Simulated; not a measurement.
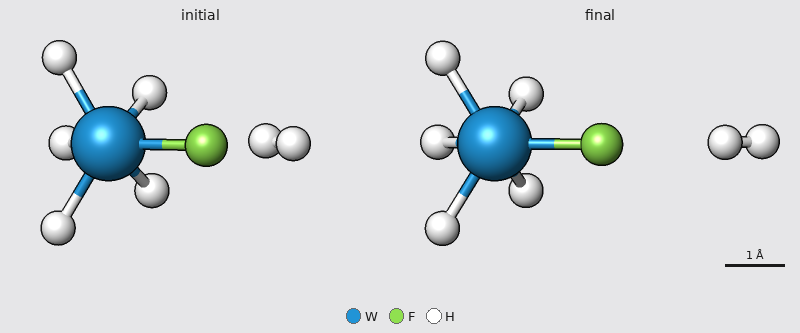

The structure of WH₇F before (left) and after (right) a relaxation, at one scale.

Style: ball-and-stick. Shown face on.

The run was meant to prepare an end point of a later path (reaction) calculation, from a guessed geometry; whether the relaxed structure still is that end point isn't judged here.

Theory: RKS PBE-D4/def2-SVP.

Input
```yaml
crystal:
  periodic: [false, false, false]
  atoms:
    - { symbol: W, position_ang: [-0.419712, -0.420083, 0.340687] }
    - { symbol: F, position_ang: [0.100718, 0.094681, 2.063987] }
    - { symbol: H, position_ang: [1.115842, -0.03316, -0.141926] }
    - { symbol: H, position_ang: [-0.083428, 1.116309, -0.180973] }
    - { symbol: H, position_ang: [-1.74284, 0.301715, -0.464897] }
    - { symbol: H, position_ang: [0.300423, -1.741164, -0.469833] }
    - { symbol: H, position_ang: [-0.107676, -0.135565, -1.304652] }
    - { symbol: H, position_ang: [1.553875, 1.616653, 1.092634] }
    - { symbol: H, position_ang: [1.587198, 1.601214, 1.812173] }
basis:
  gaussian: { orbitals: def2-SVP }
hamiltonian:
  xc: pbe
  dispersion: d4
relax:
  f_tol: 0.03
  max_steps: 50
output:
  orbitals: {}
```

Command:
```bash
dft run input.yaml --threads 1 --pin off --max-ram 2048MiB --backend cpu --events-out ev --progress --plain --runs-dir out
```

> What changed between the two?

The atom that moves furthest after the best rigid fit is H8 (1.64 Å). By element the largest moves are H 1.64 Å, F 0.33 Å, W 0.23 Å. Some distances before and after: W1–H8 2.934 → 4.662 Å, H8–H9 0.720 → 0.770 Å, W1–F2 1.872 → 1.900 Å, W1–H7 1.699 → 1.695 Å. Among the angles between lasting bonds that change: F2–W1–H4 88.8° → 86.0°. Over 25 accepted moves (30 points after the start) the energy falls by 6.95 kcal/mol. The largest force component goes from 1.8 to 0.026 eV/Å. The line search rejected the trial steps at points 10, 13, 15, 19, 27 of the run, counted from 0. The forces were under the threshold at step 17 (counted from 0), but the run went on from there. The run took 89 s on 1 thread of Arm Neoverse V1 (shared host), peak memory 0.14 GiB.
